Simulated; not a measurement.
Molecular dynamics of HfO2 (part 1 of 4)

- system: HfO2
- method: UKS PBE-D4/def2-SVP

One setting was made poor on purpose. It belongs to a series of runs on one base structure; here: dynamics from the last frame of an earlier run. Figures and captions count atoms from 1; the log counts them from 0 in places.

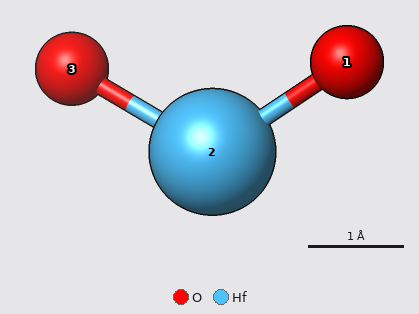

The input geometry (ball-and-stick view, seen at a tilt; atoms are numbered from 1 in the order of the input). Sticks mark near contacts. Bond lengths as drawn: Hf–O 1.74 to 1.79 Å.

## Key numbers

| quantity | value |
| --- | --- |
| outcome | finished |
| mean temperature over the second half | 3025 K |
| trajectory | 150 steps, 150 fs |
| ensemble | nvt_nose_hoover |
| temperature in the input | 3000.0 K |
| time step | 1.0 fs |
| potential energy (last step) | −5394.2164 eV |
| mean-field energy (last step) | −5394.1641 eV |
| largest force (length of the vector) (last step) | 2.970 eV/Å |
| hardware | 1 thread of Arm Neoverse V2, 24 GiB of memory available, shared host |
| wall time | 5.5 min |
| peak memory | 0.14 GiB |

## Notes

A deliberately poor setting: thermostat time. So short a trajectory is not equilibrated.

## The input
```yaml
crystal:
  periodic: [false, false, false]
  atoms:
    - { symbol: O, position_ang: [1.964596, -0.702297, 0.591568] }
    - { symbol: Hf, position_ang: [0.252014, -0.777522, 0.277937] }
    - { symbol: O, position_ang: [-0.582725, 0.740851, -0.175503] }
magnetization:
  spin_polarized: true
basis:
  gaussian: { orbitals: def2-SVP }
hamiltonian:
  xc: pbe
  dispersion: d4
md:
  timestep: 1.0
  n_steps: 150
  ensemble: nvt_nose_hoover
  temperature: 3000.0
  initial_velocities: maxwell_boltzmann
  seed: 5362
  nose_hoover: { tau: 3.0, chain_length: 1 }
```

Launch command:
```bash
dft run input.yaml --threads 1 --pin off --max-ram 2048MiB --backend cpu --events-out ev --progress --plain --runs-dir out
```

## What the program printed
```
Engine: dft, aarch64-unknown-linux-gnu
Functional definition: PBE
  parameter kappa = 0.804
  parameter beta = 0.06672455060314922
  exchange = pbe_x(kappa = kappa, mu = beta*pi^2/3)
  correlation = pbe_c(beta = beta)
600 factors; their error is unknown
mean field evaluation 1: about -5372.2068 eV, gradient 7.5e1 eV
mean field evaluation 2: about -4976.9657 eV, gradient 2.3e2 eV
mean field evaluation 4: about -5393.4013 eV, gradient 1.3e1 eV
mean field evaluation 8: about -5394.3170 eV, gradient 8.2e-1 eV
mean field evaluation 16: about -5394.2649 eV, gradient 2.3e-4 eV
mean field evaluation 32: about -5393.8750 eV, gradient 1.6e0 eV
mean field -5394.26493592 eV, -198.2355800309 hartree, gradient 4.3e-5 eV, S^2 0.000000; 2 other end points of the search recorded, 0 dependent functions left out
the calculation of the forces begins
reference -5394.26497856 eV, -198.2355815980 hartree; 14, 14 occupied and 46, 46 virtual orbitals, 600 factors
md step     0: t =     0.00 fs  T =  3000.0 K  F+E_penalty+E_count = -5394.31964652 eV  E_kin = 0.387780 eV  conserved = -5393.93186652 eV  (144 SCF iters)
these checks for a lower state are left out or cut short: starts, cluster_reference, orbital_swaps, neighbouring_geometries, increment
600 factors; their error is unknown
mean field -5394.24268304 eV, -198.2347622526 hartree, gradient 2.7e-5 eV, S^2 0.000000; 0 other end points of the search recorded, 0 dependent functions left out
the calculation of the forces begins
reference -5394.24272563 eV, -198.2347638178 hartree; 14, 14 occupied and 46, 46 virtual orbitals, 600 factors
md step     1: t =     1.00 fs  T =  2833.2 K  F+E_penalty+E_count = -5394.29752319 eV  E_kin = 0.366225 eV  conserved = -5393.93187611 eV  (33 SCF iters)
[... from here on the SCF iterations and repeated set-up lines of each step are left out, up to the last step ...]
md step     2: t =     2.00 fs  T =  2616.0 K  F+E_penalty+E_count = -5394.26430743 eV  E_kin = 0.338146 eV  conserved = -5393.93176166 eV  (33 SCF iters)
md step     3: t =     3.00 fs  T =  2394.3 K  F+E_penalty+E_count = -5394.22160603 eV  E_kin = 0.309490 eV  conserved = -5393.93150612 eV  (33 SCF iters)
md step     4: t =     4.00 fs  T =  2214.2 K  F+E_penalty+E_count = -5394.17205455 eV  E_kin = 0.286211 eV  conserved = -5393.93111447 eV  (33 SCF iters)
md step     5: t =     5.00 fs  T =  2120.2 K  F+E_penalty+E_count = -5394.11898583 eV  E_kin = 0.274051 eV  conserved = -5393.93061619 eV  (33 SCF iters)
md step     6: t =     6.00 fs  T =  2161.8 K  F+E_penalty+E_count = -5394.06615905 eV  E_kin = 0.279434 eV  conserved = -5393.93006189 eV  (32 SCF iters)
md step     7: t =     7.00 fs  T =  2403.4 K  F+E_penalty+E_count = -5394.01753892 eV  E_kin = 0.310665 eV  conserved = -5393.92952084 eV  (33 SCF iters)
md step     8: t =     8.00 fs  T =  2919.2 K  F+E_penalty+E_count = -5393.97693527 eV  E_kin = 0.377338 eV  conserved = -5393.92907569 eV  (32 SCF iters)
md step     9: t =     9.00 fs  T =  3736.1 K  F+E_penalty+E_count = -5393.94717947 eV  E_kin = 0.482925 eV  conserved = -5393.92880898 eV  (32 SCF iters)
md step    10: t =    10.00 fs  T =  4683.1 K  F+E_penalty+E_count = -5393.92866395 eV  E_kin = 0.605337 eV  conserved = -5393.92877418 eV  (33 SCF iters)
md step    11: t =    11.00 fs  T =  5283.1 K  F+E_penalty+E_count = -5393.91812094 eV  E_kin = 0.682897 eV  conserved = -5393.92895065 eV  (34 SCF iters)
md step    12: t =    12.00 fs  T =  5078.5 K  F+E_penalty+E_count = -5393.90992071 eV  E_kin = 0.656443 eV  conserved = -5393.92924065 eV  (34 SCF iters)
md step    13: t =    13.00 fs  T =  4185.2 K  F+E_penalty+E_count = -5393.90000514 eV  E_kin = 0.540978 eV  conserved = -5393.92952911 eV  (35 SCF iters)
md step    14: t =    14.00 fs  T =  3134.2 K  F+E_penalty+E_count = -5393.88806586 eV  E_kin = 0.405122 eV  conserved = -5393.92974202 eV  (36 SCF iters)
md step    15: t =    15.00 fs  T =  2299.1 K  F+E_penalty+E_count = -5393.87602453 eV  E_kin = 0.297186 eV  conserved = -5393.92986341 eV  (38 SCF iters)
md step    16: t =    16.00 fs  T =  1765.6 K  F+E_penalty+E_count = -5393.86590438 eV  E_kin = 0.228227 eV  conserved = -5393.92990639 eV  (37 SCF iters)
md step    17: t =    17.00 fs  T =  1493.2 K  F+E_penalty+E_count = -5393.85910386 eV  E_kin = 0.193012 eV  conserved = -5393.92988962 eV  (37 SCF iters)
md step    18: t =    18.00 fs  T =  1437.8 K  F+E_penalty+E_count = -5393.85657976 eV  E_kin = 0.185845 eV  conserved = -5393.92982613 eV  (36 SCF iters)
md step    19: t =    19.00 fs  T =  1595.0 K  F+E_penalty+E_count = -5393.85920316 eV  E_kin = 0.206165 eV  conserved = -5393.92972393 eV  (36 SCF iters)
md step    20: t =    20.00 fs  T =  2009.6 K  F+E_penalty+E_count = -5393.86800243 eV  E_kin = 0.259757 eV  conserved = -5393.92958781 eV  (36 SCF iters)
md step    21: t =    21.00 fs  T =  2759.9 K  F+E_penalty+E_count = -5393.88420983 eV  E_kin = 0.356749 eV  conserved = -5393.92942425 eV  (37 SCF iters)
md step    22: t =    22.00 fs  T =  3867.9 K  F+E_penalty+E_count = -5393.90897829 eV  E_kin = 0.499966 eV  conserved = -5393.92925079 eV  (36 SCF iters)
md step    23: t =    23.00 fs  T =  5075.1 K  F+E_penalty+E_count = -5393.94259233 eV  E_kin = 0.656013 eV  conserved = -5393.92911047 eV  (35 SCF iters)
md step    24: t =    24.00 fs  T =  5725.1 K  F+E_penalty+E_count = -5393.98339594 eV  E_kin = 0.740029 eV  conserved = -5393.92907022 eV  (34 SCF iters)
md step    25: t =    25.00 fs  T =  5329.8 K  F+E_penalty+E_count = -5394.02770782 eV  E_kin = 0.688931 eV  conserved = -5393.92917022 eV  (34 SCF iters)
md step    26: t =    26.00 fs  T =  4233.7 K  F+E_penalty+E_count = -5394.07170113 eV  E_kin = 0.547250 eV  conserved = -5393.92937870 eV  (33 SCF iters)
md step    27: t =    27.00 fs  T =  3122.3 K  F+E_penalty+E_count = -5394.11337195 eV  E_kin = 0.403586 eV  conserved = -5393.92963176 eV  (33 SCF iters)
md step    28: t =    28.00 fs  T =  2332.3 K  F+E_penalty+E_count = -5394.15255685 eV  E_kin = 0.301475 eV  conserved = -5393.92988915 eV  (34 SCF iters)
md step    29: t =    29.00 fs  T =  1875.0 K  F+E_penalty+E_count = -5394.18988725 eV  E_kin = 0.242367 eV  conserved = -5393.93013700 eV  (34 SCF iters)
md step    30: t =    30.00 fs  T =  1669.1 K  F+E_penalty+E_count = -5394.22601730 eV  E_kin = 0.215753 eV  conserved = -5393.93037271 eV  (35 SCF iters)
md step    31: t =    31.00 fs  T =  1648.7 K  F+E_penalty+E_count = -5394.26129000 eV  E_kin = 0.213107 eV  conserved = -5393.93059663 eV  (35 SCF iters)
md step    32: t =    32.00 fs  T =  1780.5 K  F+E_penalty+E_count = -5394.29556831 eV  E_kin = 0.230151 eV  conserved = -5393.93080809 eV  (35 SCF iters)
md step    33: t =    33.00 fs  T =  2053.7 K  F+E_penalty+E_count = -5394.32804907 eV  E_kin = 0.265466 eV  conserved = -5393.93100260 eV  (35 SCF iters)
md step    34: t =    34.00 fs  T =  2459.1 K  F+E_penalty+E_count = -5394.35702527 eV  E_kin = 0.317858 eV  conserved = -5393.93116952 eV  (34 SCF iters)
md step    35: t =    35.00 fs  T =  2958.5 K  F+E_penalty+E_count = -5394.37972151 eV  E_kin = 0.382412 eV  conserved = -5393.93128933 eV  (34 SCF iters)
md step    36: t =    36.00 fs  T =  3451.9 K  F+E_penalty+E_count = -5394.39255645 eV  E_kin = 0.446193 eV  conserved = -5393.93133386 eV  (34 SCF iters)
md step    37: t =    37.00 fs  T =  3780.0 K  F+E_penalty+E_count = -5394.39229126 eV  E_kin = 0.488602 eV  conserved = -5393.93127204 eV  (33 SCF iters)
md step    38: t =    38.00 fs  T =  3806.9 K  F+E_penalty+E_count = -5394.37799057 eV  E_kin = 0.492085 eV  conserved = -5393.93109124 eV  (33 SCF iters)
md step    39: t =    39.00 fs  T =  3532.5 K  F+E_penalty+E_count = -5394.35247602 eV  E_kin = 0.456610 eV  conserved = -5393.93081644 eV  (33 SCF iters)
md step    40: t =    40.00 fs  T =  3098.1 K  F+E_penalty+E_count = -5394.32171105 eV  E_kin = 0.400459 eV  conserved = -5393.93051154 eV  (33 SCF iters)
md step    41: t =    41.00 fs  T =  2678.3 K  F+E_penalty+E_count = -5394.29242840 eV  E_kin = 0.346203 eV  conserved = -5393.93025202 eV  (33 SCF iters)
md step    42: t =    42.00 fs  T =  2391.4 K  F+E_penalty+E_count = -5394.26991744 eV  E_kin = 0.309112 eV  conserved = -5393.93009304 eV  (32 SCF iters)
md step    43: t =    43.00 fs  T =  2289.7 K  F+E_penalty+E_count = -5394.25711029 eV  E_kin = 0.295964 eV  conserved = -5393.93005379 eV  (33 SCF iters)
md step    44: t =    44.00 fs  T =  2387.4 K  F+E_penalty+E_count = -5394.25466154 eV  E_kin = 0.308589 eV  conserved = -5393.93011686 eV  (33 SCF iters)
md step    45: t =    45.00 fs  T =  2676.5 K  F+E_penalty+E_count = -5394.26134647 eV  E_kin = 0.345959 eV  conserved = -5393.93023328 eV  (33 SCF iters)
md step    46: t =    46.00 fs  T =  3115.8 K  F+E_penalty+E_count = -5394.27449911 eV  E_kin = 0.402749 eV  conserved = -5393.93033981 eV  (33 SCF iters)
md step    47: t =    47.00 fs  T =  3602.3 K  F+E_penalty+E_count = -5394.29061697 eV  E_kin = 0.465629 eV  conserved = -5393.93038294 eV  (33 SCF iters)
md step    48: t =    48.00 fs  T =  3966.4 K  F+E_penalty+E_count = -5394.30635841 eV  E_kin = 0.512699 eV  conserved = -5393.93035284 eV  (33 SCF iters)
md step    49: t =    49.00 fs  T =  4047.0 K  F+E_penalty+E_count = -5394.31968011 eV  E_kin = 0.523117 eV  conserved = -5393.93029916 eV  (33 SCF iters)
md step    50: t =    50.00 fs  T =  3810.2 K  F+E_penalty+E_count = -5394.33025768 eV  E_kin = 0.492511 eV  conserved = -5393.93029360 eV  (34 SCF iters)
md step    51: t =    51.00 fs  T =  3373.9 K  F+E_penalty+E_count = -5394.33876433 eV  E_kin = 0.436113 eV  conserved = -5393.93037242 eV  (32 SCF iters)
md step    52: t =    52.00 fs  T =  2903.2 K  F+E_penalty+E_count = -5394.34577898 eV  E_kin = 0.375274 eV  conserved = -5393.93052241 eV  (34 SCF iters)
md step    53: t =    53.00 fs  T =  2510.5 K  F+E_penalty+E_count = -5394.35123712 eV  E_kin = 0.324508 eV  conserved = -5393.93070211 eV  (34 SCF iters)
md step    54: t =    54.00 fs  T =  2238.2 K  F+E_penalty+E_count = -5394.35449499 eV  E_kin = 0.289307 eV  conserved = -5393.93086837 eV  (33 SCF iters)
md step    55: t =    55.00 fs  T =  2088.2 K  F+E_penalty+E_count = -5394.35458601 eV  E_kin = 0.269927 eV  conserved = -5393.93098897 eV  (33 SCF iters)
md step    56: t =    56.00 fs  T =  2050.4 K  F+E_penalty+E_count = -5394.35039056 eV  E_kin = 0.265031 eV  conserved = -5393.93104290 eV  (34 SCF iters)
md step    57: t =    57.00 fs  T =  2115.6 K  F+E_penalty+E_count = -5394.34069123 eV  E_kin = 0.273461 eV  conserved = -5393.93101660 eV  (34 SCF iters)
md step    58: t =    58.00 fs  T =  2279.0 K  F+E_penalty+E_count = -5394.32418780 eV  E_kin = 0.294587 eV  conserved = -5393.93090270 eV  (35 SCF iters)
md step    59: t =    59.00 fs  T =  2535.2 K  F+E_penalty+E_count = -5394.29956113 eV  E_kin = 0.327695 eV  conserved = -5393.93069720 eV  (35 SCF iters)
md step    60: t =    60.00 fs  T =  2867.0 K  F+E_penalty+E_count = -5394.26569717 eV  E_kin = 0.370585 eV  conserved = -5393.93040218 eV  (35 SCF iters)
md step    61: t =    61.00 fs  T =  3231.3 K  F+E_penalty+E_count = -5394.22216201 eV  E_kin = 0.417674 eV  conserved = -5393.93003009 eV  (35 SCF iters)
md step    62: t =    62.00 fs  T =  3551.2 K  F+E_penalty+E_count = -5394.16989452 eV  E_kin = 0.459026 eV  conserved = -5393.92961192 eV  (35 SCF iters)
md step    63: t =    63.00 fs  T =  3735.0 K  F+E_penalty+E_count = -5394.11177544 eV  E_kin = 0.482788 eV  conserved = -5393.92919505 eV  (35 SCF iters)
md step    64: t =    64.00 fs  T =  3726.0 K  F+E_penalty+E_count = -5394.05251451 eV  E_kin = 0.481625 eV  conserved = -5393.92883448 eV  (35 SCF iters)
md step    65: t =    65.00 fs  T =  3545.0 K  F+E_penalty+E_count = -5393.99754738 eV  E_kin = 0.458230 eV  conserved = -5393.92857437 eV  (35 SCF iters)
md step    66: t =    66.00 fs  T =  3278.9 K  F+E_penalty+E_count = -5393.95145502 eV  E_kin = 0.423827 eV  conserved = -5393.92843667 eV  (35 SCF iters)
md step    67: t =    67.00 fs  T =  3026.6 K  F+E_penalty+E_count = -5393.91684614 eV  E_kin = 0.391213 eV  conserved = -5393.92842226 eV  (36 SCF iters)
md step    68: t =    68.00 fs  T =  2855.7 K  F+E_penalty+E_count = -5393.89412309 eV  E_kin = 0.369130 eV  conserved = -5393.92851883 eV  (36 SCF iters)
md step    69: t =    69.00 fs  T =  2792.1 K  F+E_penalty+E_count = -5393.88182326 eV  E_kin = 0.360904 eV  conserved = -5393.92870693 eV  (36 SCF iters)
md step    70: t =    70.00 fs  T =  2827.2 K  F+E_penalty+E_count = -5393.87706478 eV  E_kin = 0.365446 eV  conserved = -5393.92896178 eV  (35 SCF iters)
md step    71: t =    71.00 fs  T =  2927.2 K  F+E_penalty+E_count = -5393.87590710 eV  E_kin = 0.378368 eV  conserved = -5393.92925008 eV  (37 SCF iters)
md step    72: t =    72.00 fs  T =  3039.7 K  F+E_penalty+E_count = -5393.87376745 eV  E_kin = 0.392914 eV  conserved = -5393.92952092 eV  (37 SCF iters)
md step    73: t =    73.00 fs  T =  3107.1 K  F+E_penalty+E_count = -5393.86619255 eV  E_kin = 0.401622 eV  conserved = -5393.92970619 eV  (37 SCF iters)
md step    74: t =    74.00 fs  T =  3088.4 K  F+E_penalty+E_count = -5393.85007450 eV  E_kin = 0.399204 eV  conserved = -5393.92973216 eV  (37 SCF iters)
md step    75: t =    75.00 fs  T =  2982.3 K  F+E_penalty+E_count = -5393.82499216 eV  E_kin = 0.385486 eV  conserved = -5393.92953502 eV  (37 SCF iters)
md step    76: t =    76.00 fs  T =  2834.3 K  F+E_penalty+E_count = -5393.79412729 eV  E_kin = 0.366366 eV  conserved = -5393.92909291 eV  (36 SCF iters)
md step    77: t =    77.00 fs  T =  2725.1 K  F+E_penalty+E_count = -5393.76429632 eV  E_kin = 0.352242 eV  conserved = -5393.92845651 eV  (35 SCF iters)
md step    78: t =    78.00 fs  T =  2749.1 K  F+E_penalty+E_count = -5393.74503879 eV  E_kin = 0.355344 eV  conserved = -5393.92775858 eV  (36 SCF iters)
md step    79: t =    79.00 fs  T =  2991.9 K  F+E_penalty+E_count = -5393.74691945 eV  E_kin = 0.386732 eV  conserved = -5393.92719855 eV  (34 SCF iters)
md step    80: t =    80.00 fs  T =  3487.2 K  F+E_penalty+E_count = -5393.77887693 eV  E_kin = 0.450759 eV  conserved = -5393.92700024 eV  (318 SCF iters)
md step    81: t =    81.00 fs  T =  4133.5 K  F+E_penalty+E_count = -5393.84425277 eV  E_kin = 0.534292 eV  conserved = -5393.92732694 eV  (34 SCF iters)
md step    82: t =    82.00 fs  T =  4634.3 K  F+E_penalty+E_count = -5393.93664329 eV  E_kin = 0.599032 eV  conserved = -5393.92816336 eV  (33 SCF iters)
md step    83: t =    83.00 fs  T =  4651.8 K  F+E_penalty+E_count = -5394.03994902 eV  E_kin = 0.601298 eV  conserved = -5393.92927110 eV  (33 SCF iters)
md step    84: t =    84.00 fs  T =  4134.8 K  F+E_penalty+E_count = -5394.13598710 eV  E_kin = 0.534469 eV  conserved = -5393.93032907 eV  (33 SCF iters)
md step    85: t =    85.00 fs  T =  3361.5 K  F+E_penalty+E_count = -5394.21386079 eV  E_kin = 0.434504 eV  conserved = -5393.93114240 eV  (33 SCF iters)
md step    86: t =    86.00 fs  T =  2635.9 K  F+E_penalty+E_count = -5394.27209686 eV  E_kin = 0.340714 eV  conserved = -5393.93168561 eV  (33 SCF iters)
md step    87: t =    87.00 fs  T =  2098.0 K  F+E_penalty+E_count = -5394.31447626 eV  E_kin = 0.271183 eV  conserved = -5393.93201963 eV  (33 SCF iters)
md step    88: t =    88.00 fs  T =  1760.4 K  F+E_penalty+E_count = -5394.34575588 eV  E_kin = 0.227544 eV  conserved = -5393.93221699 eV  (32 SCF iters)
md step    89: t =    89.00 fs  T =  1593.6 K  F+E_penalty+E_count = -5394.36971563 eV  E_kin = 0.205990 eV  conserved = -5393.93232990 eV  (33 SCF iters)
md step    90: t =    90.00 fs  T =  1572.1 K  F+E_penalty+E_count = -5394.38878141 eV  E_kin = 0.203212 eV  conserved = -5393.93239299 eV  (33 SCF iters)
md step    91: t =    91.00 fs  T =  1687.9 K  F+E_penalty+E_count = -5394.40414796 eV  E_kin = 0.218184 eV  conserved = -5393.93242328 eV  (33 SCF iters)
md step    92: t =    92.00 fs  T =  1950.2 K  F+E_penalty+E_count = -5394.41590527 eV  E_kin = 0.252076 eV  conserved = -5393.93242688 eV  (33 SCF iters)
md step    93: t =    93.00 fs  T =  2373.7 K  F+E_penalty+E_count = -5394.42302668 eV  E_kin = 0.306823 eV  conserved = -5393.93240035 eV  (33 SCF iters)
md step    94: t =    94.00 fs  T =  2949.8 K  F+E_penalty+E_count = -5394.42332098 eV  E_kin = 0.381297 eV  conserved = -5393.93233137 eV  (33 SCF iters)
md step    95: t =    95.00 fs  T =  3592.8 K  F+E_penalty+E_count = -5394.41368537 eV  E_kin = 0.464406 eV  conserved = -5393.93220466 eV  (32 SCF iters)
md step    96: t =    96.00 fs  T =  4100.6 K  F+E_penalty+E_count = -5394.39115340 eV  E_kin = 0.530041 eV  conserved = -5393.93201186 eV  (34 SCF iters)
md step    97: t =    97.00 fs  T =  4232.5 K  F+E_penalty+E_count = -5394.35480688 eV  E_kin = 0.547092 eV  conserved = -5393.93176466 eV  (35 SCF iters)
md step    98: t =    98.00 fs  T =  3910.3 K  F+E_penalty+E_count = -5394.30726614 eV  E_kin = 0.505441 eV  conserved = -5393.93149130 eV  (34 SCF iters)
md step    99: t =    99.00 fs  T =  3301.9 K  F+E_penalty+E_count = -5394.25400053 eV  E_kin = 0.426807 eV  conserved = -5393.93122199 eV  (34 SCF iters)
md step   100: t =   100.00 fs  T =  2661.2 K  F+E_penalty+E_count = -5394.20087790 eV  E_kin = 0.343983 eV  conserved = -5393.93097563 eV  (34 SCF iters)
md step   101: t =   101.00 fs  T =  2155.6 K  F+E_penalty+E_count = -5394.15225126 eV  E_kin = 0.278632 eV  conserved = -5393.93075922 eV  (34 SCF iters)
md step   102: t =   102.00 fs  T =  1847.4 K  F+E_penalty+E_count = -5394.11065638 eV  E_kin = 0.238792 eV  conserved = -5393.93057301 eV  (35 SCF iters)
md step   103: t =   103.00 fs  T =  1753.7 K  F+E_penalty+E_count = -5394.07747492 eV  E_kin = 0.226684 eV  conserved = -5393.93041545 eV  (36 SCF iters)
md step   104: t =   104.00 fs  T =  1901.3 K  F+E_penalty+E_count = -5394.05373176 eV  E_kin = 0.245760 eV  conserved = -5393.93028577 eV  (37 SCF iters)
md step   105: t =   105.00 fs  T =  2353.3 K  F+E_penalty+E_count = -5394.04067097 eV  E_kin = 0.304184 eV  conserved = -5393.93018578 eV  (36 SCF iters)
md step   106: t =   106.00 fs  T =  3190.7 K  F+E_penalty+E_count = -5394.03997574 eV  E_kin = 0.412433 eV  conserved = -5393.93012184 eV  (35 SCF iters)
md step   107: t =   107.00 fs  T =  4381.1 K  F+E_penalty+E_count = -5394.05337039 eV  E_kin = 0.566302 eV  conserved = -5393.93010666 eV  (35 SCF iters)
md step   108: t =   108.00 fs  T =  5514.9 K  F+E_penalty+E_count = -5394.08123986 eV  E_kin = 0.712853 eV  conserved = -5393.93015827 eV  (35 SCF iters)
md step   109: t =   109.00 fs  T =  5845.0 K  F+E_penalty+E_count = -5394.12079467 eV  E_kin = 0.755530 eV  conserved = -5393.93028853 eV  (35 SCF iters)
md step   110: t =   110.00 fs  T =  5103.4 K  F+E_penalty+E_count = -5394.16621211 eV  E_kin = 0.659660 eV  conserved = -5393.93048576 eV  (35 SCF iters)
md step   111: t =   111.00 fs  T =  3881.4 K  F+E_penalty+E_count = -5394.21179163 eV  E_kin = 0.501715 eV  conserved = -5393.93071851 eV  (35 SCF iters)
md step   112: t =   112.00 fs  T =  2820.7 K  F+E_penalty+E_count = -5394.25451336 eV  E_kin = 0.364605 eV  conserved = -5393.93095875 eV  (35 SCF iters)
md step   113: t =   113.00 fs  T =  2123.8 K  F+E_penalty+E_count = -5394.29373828 eV  E_kin = 0.274526 eV  conserved = -5393.93119337 eV  (35 SCF iters)
md step   114: t =   114.00 fs  T =  1740.3 K  F+E_penalty+E_count = -5394.32983951 eV  E_kin = 0.224947 eV  conserved = -5393.93142038 eV  (35 SCF iters)
md step   115: t =   115.00 fs  T =  1580.3 K  F+E_penalty+E_count = -5394.36326778 eV  E_kin = 0.204273 eV  conserved = -5393.93164150 eV  (35 SCF iters)
md step   116: t =   116.00 fs  T =  1584.3 K  F+E_penalty+E_count = -5394.39410640 eV  E_kin = 0.204788 eV  conserved = -5393.93185862 eV  (34 SCF iters)
md step   117: t =   117.00 fs  T =  1725.1 K  F+E_penalty+E_count = -5394.42180402 eV  E_kin = 0.222987 eV  conserved = -5393.93207158 eV  (35 SCF iters)
md step   118: t =   118.00 fs  T =  1994.6 K  F+E_penalty+E_count = -5394.44488557 eV  E_kin = 0.257819 eV  conserved = -5393.93227600 eV  (35 SCF iters)
md step   119: t =   119.00 fs  T =  2383.6 K  F+E_penalty+E_count = -5394.46059222 eV  E_kin = 0.308105 eV  conserved = -5393.93246010 eV  (35 SCF iters)
md step   120: t =   120.00 fs  T =  2852.7 K  F+E_penalty+E_count = -5394.46459135 eV  E_kin = 0.368739 eV  conserved = -5393.93259923 eV  (34 SCF iters)
```
